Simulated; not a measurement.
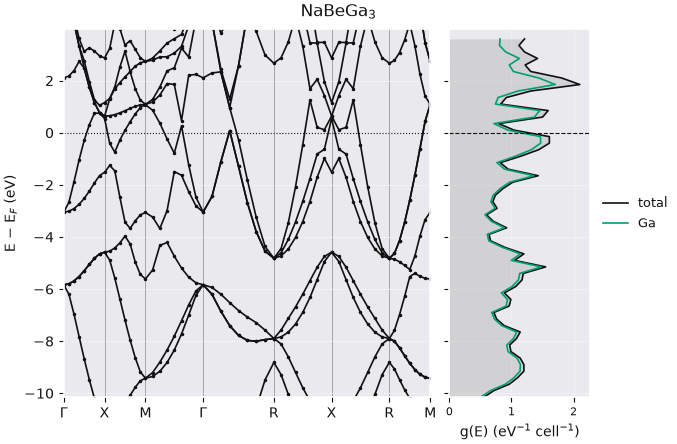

Band structure and density of states. Energies are counted from the Fermi level. The path runs straight from each named point to the next. The partial curves are projected on Löwdin-orthogonalised atomic shells.

Which Bravais lattice do the labels of the path belong to?

Answer. A simple cubic lattice: the path Γ–X–M–Γ–R–X–R–M runs through the special points of its Brillouin zone.

Structure: NaBeGa3, space group Pm-3m, 5 atoms in the cell, a structure borrowed from another compound.

Computed with an electronic-structure code: DFT with r2SCAN, PAW plane waves, no spin polarisation, 7×7×7 k mesh.

Metal, semiconductor or insulator?

Answer. A metal: bands cross the Fermi level along this path.

On which lines of the path do bands cross the Fermi level?

Answer. Bands cross the Fermi level on every line of the path.

Which levels at M lie nearest to the Fermi level?

Answer. At M the nearest levels lie 3.06 eV below and 1.07 eV above the Fermi level.

The structure was built from a prototype or by substitution, so it need not be a known phase. The cell is at 61 GPa in this functional.

Timing: the run behind this (5 atoms in its input) took 54 s (wall time) on one thread (processor not recorded). The program was a development build.
